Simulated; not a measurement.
Atomic calculation for S

- system: the neutral sulfur atom in the configuration [Ne] 3s2 3p4 (high spin).
- method: scalar-relativistic Kohn-Sham, r2SCAN, spin-polarised, spherical densities, finite nucleus (the in-house radial solver)

## Input file
```
Z 16
configuration [Ne] 3s2 3p4
relativity scalar-relativistic
functional r2scan,r2scan
spin polarised
nucleus finite rms 3.2611 fm
c 137.035999084
```

Energies in input and log are in hartree, lengths in bohr (the nuclear radius in fm).

## Log
```
1s      1   1.0000         -88.90815736
2s      1   1.0000          -7.95469755
2p      1   3.0000          -5.85304055
3s      1   1.0000          -0.69764967
3p      1   3.0000          -0.29875129
1s      2   1.0000         -88.89443871
2s      2   1.0000          -7.94692431
2p      2   3.0000          -5.83750961
3s      2   1.0000          -0.60626905
3p      2   1.0000          -0.21590173
Etot -399.2180938683985
Ekin 400.75637694866555
Encl -951.7438040131352
Eh 177.42736063684896
Exc -25.658027440777804
err 7.100284242204348e-07
it 16
```

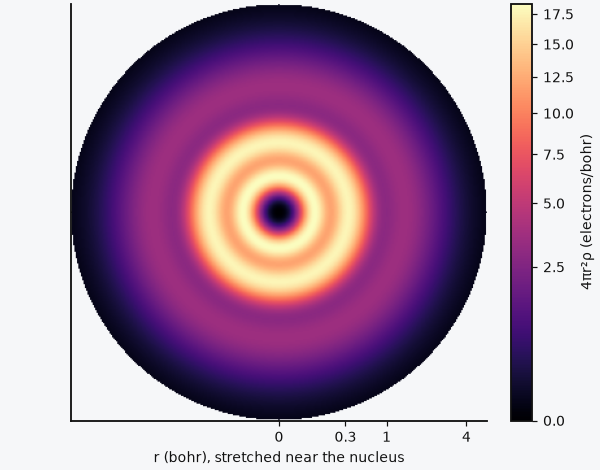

**Figure 1.** The radial density 4πr²ρ as a disc about the nucleus, with the radius drawn as r to the power 0.4. There are 3 maxima, at r = 0.0657, 0.339 and 1.49 bohr, parted by minima at 0.164 and 1.01 bohr, inside which lie 2.2 and 10.3 electrons.

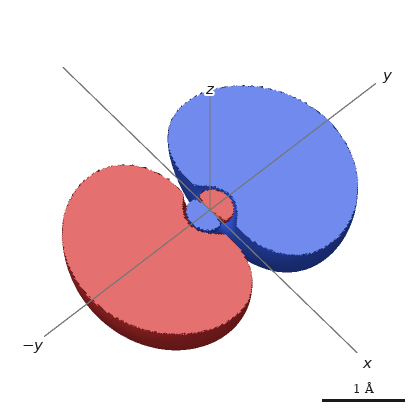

**Figure 2.** The 3p(y) orbital of up spin. The radial function comes from the spherical calculation and is multiplied by a real spherical harmonic; the overall sign is chosen so that the largest lobe of P(r) is positive; at the scalar-relativistic level it is the large component. The surface of constant |ψ| that holds about 90 % of the electron is drawn, blue where ψ is positive and red where it is negative, with the half in front of the xy plane cut away and the cut face painted. It has the nodal plane xz and 1 radial node, at r = 0.581 bohr. The outermost maximum of P² lies at 1.60 bohr, ⟨r⟩ = 2.03 bohr, 90 % of the charge lies within 3.19 bohr, and the eigenvalue is −8.13 eV, with 3 electrons in the shell for this spin.

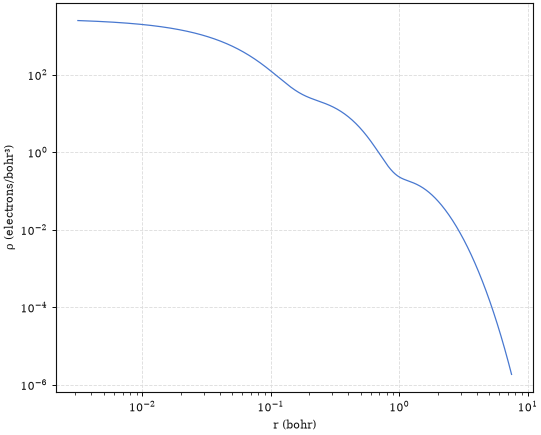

**Figure 3.** The electron density ρ(r) on a logarithmic scale. The density falls from 2500 electrons/bohr³ at the inner end (r = 0.0031 bohr) to 0.001 at r = 4.05 bohr, a common measure of the size of an atom or ion. The steps in the slope mark the shells; the radial density has its minima at 0.16 and 1.0 bohr.

## Summary

```tsv
quantity	value
outcome	converged
total energy	−399.218094 hartree
kinetic energy	400.756377 hartree
electron–nucleus energy	−951.743804 hartree
Hartree energy	177.427361 hartree
exchange–correlation energy	−25.658027 hartree
radius at density 0.001 e/bohr³	4.05 bohr
SCF iterations	16
hardware	1 CPU thread, shared host
```

The run behind this took 0.14 s (wall time) on one thread (processor not recorded).
